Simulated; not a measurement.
# TePtS monolayer, Janus: phonons and vibrational spectra

Aim: the phonons of TePtS monolayer, Janus at a cell relaxed beforehand at this level. After the zone centre comes a 6×6×1 q mesh on a 12×12×1 k mesh.

Method: DFT LDA, scalar-relativistic, plane waves, PAW; PAW set soft_1.

## 1. Set-up

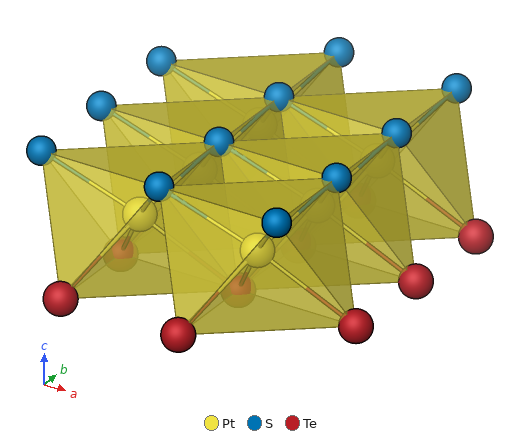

Start, viewed slightly off an axis; platinum yellow, sulfur blue, tellurium red. 1×2×1 cells are drawn. Some periodic images of atoms are drawn too.

The cell holds 3 atoms: 1 Pt, 1 S and 1 Te. Cell: a = 3.732 Å, b = 3.732 Å, c = 30.000 Å, α = 90.0°, β = 90.0°, γ = 120.0°. Vacuum lies along c.

Coordinates:

```cif
data_structure
_symmetry_space_group_name_H-M 'P 1'
_symmetry_Int_Tables_number 1
_cell_length_a 3.7318
_cell_length_b 3.7318
_cell_length_c 30.0000
_cell_angle_alpha 90.000
_cell_angle_beta 90.000
_cell_angle_gamma 120.000
_cell_volume 361.82
loop_
_atom_site_label
_atom_site_type_symbol
_atom_site_fract_x
_atom_site_fract_y
_atom_site_fract_z
_atom_site_occupancy
Pt1 Pt 0.00000 0.00000 0.33513 1
S2 S 0.33333 0.66667 0.37401 1
Te3 Te 0.66667 0.33333 0.28753 1
```

## 2. Linear response at the zone centre

The cell comes from relaxations at this level that are not shown. The zone centre comes first: it holds the modes that light can see, as far as symmetry allows. The response to a homogeneous field gives the Born charges and the dielectric tensor, and its change with displacement the Raman tensors.

File input.yaml:

```yaml
crystal:
  lattice:
    - [3.7318271208, 0.0, 0.0]
    - [-1.8659135604, 3.2318570891, 0.0]
    - [0.0, 0.0, 30.0]
  atoms:
    - { symbol: Pt, position: [0.0, 0.0, 0.3351291675] }
    - { symbol: S, position: [0.3333333333, 0.6666666667, 0.3740054571] }
    - { symbol: Te, position: [0.6666666667, 0.3333333333, 0.287532042] }
  periodic: [true, true, false]
kpoints:
  mp_grid: { grid: [12, 12, 1] }
hamiltonian:
  xc: lda
  pseudopotentials: { kind: paw, paw: { folder: soft_1 }, xc_functional: pbe }
scf:
  occupations: { method: fixed }
output:
  eigenvalues: true
phonons:
  method: dfpt
  dielectric: true
  raman: true
```

Launch:

```bash
dft run input.yaml --threads 4 --pin off --max-ram 16384MiB --backend cpu --events-out ev --progress --plain --runs-dir out
```

The runs that follow: phonons on a q mesh; another isotope, element S, natural mass 32.06 amu; another isotope, element Te, natural mass 127.6 amu. Settings of the main run: cutoff 420 eV, 12×12×1 k-mesh, 6×6×1 q-mesh, fixed occupations, PAW set soft 1.

Q: Predict the highest optical mode at the zone centre, lowest optical zone-centre mode and highest frequency on the path or at a solved wavevector.

At high temperature every mode holds k_B, so the heat capacity tends to 3R = 24.94 J/(mol K) a mole of atoms; it reaches 24.73 at 1000 K. The structure is a minimum as far as tested: no mode is imaginary at the 7 irreducible wavevectors of the 6×6×1 mesh, and the softest away from the acoustic zeros lies at 17 cm⁻¹. Without the field, the optical modes at Γ span 177 to 301 cm⁻¹.

- gap on the k-mesh: 0.853 eV
- highest optical mode at the zone centre (no LO-TO term): 301 cm⁻¹
- lowest optical zone-centre mode: 177 cm⁻¹
- largest Born charge (third of the trace): 1.37 e
- lowest mode on the q mesh (acoustic modes at Γ apart): 17.4 cm⁻¹
- highest frequency on the path or at a solved wavevector: 301 cm⁻¹
- heat capacity at 300 K: 23.2 J/(mol atoms K)
- imaginary modes on the 6×6×1 q mesh: none

The highest mode in this list at Γ, 301.0 cm⁻¹, is mostly motion of S (88 % of the kinetic energy). The strongest infrared line is at 263 cm⁻¹. Averaged over orientations, the strongest Raman line at 532 nm and 300 K is at 301 cm⁻¹. The tensors are the static, non-resonant ones, while 532 nm light (2.33 eV) lies above the computed gap. In a sheet or slab the interpolated bending branch near Γ is rough, since the rotational sum rule isn't imposed. Dielectric tensors refer to the cell with its vacuum. The program warns that the interpolation holds no quadrupole term, so branches close to Γ can be off in this crystal. Spin-orbit coupling is left out, which can matter for the heavy elements here. The PAW files were made for PBE and serve the other functionals too. The starting cell was built on a prototype and not taken from a measurement. These are harmonic frequencies at zero temperature: anharmonic shifts, linewidths and thermal expansion are left out.

Measured cost of this study's runs, whether or not they are used above (LDA, TePtS, 3 atoms, k-mesh 12×12×1, cutoff 420 eV), all on 4 threads of Arm Neoverse N1, shared host:

| run | q-mesh | wall time |
| --- | --- | --- |
| DFPT phonons and Raman tensors | – | 24 min |
| DFPT phonons | 6×6×1 | 33 min |

[Logs are printed without paths, hosts, clocks, repeated set-up lines and the standing remarks that a program may print on its own settings, such as how far it seeks lower states.]

[Hosts, paths, dates, database ids (printed as entryN), source tags and the programs' standing remarks are cut or masked in the printed files.]
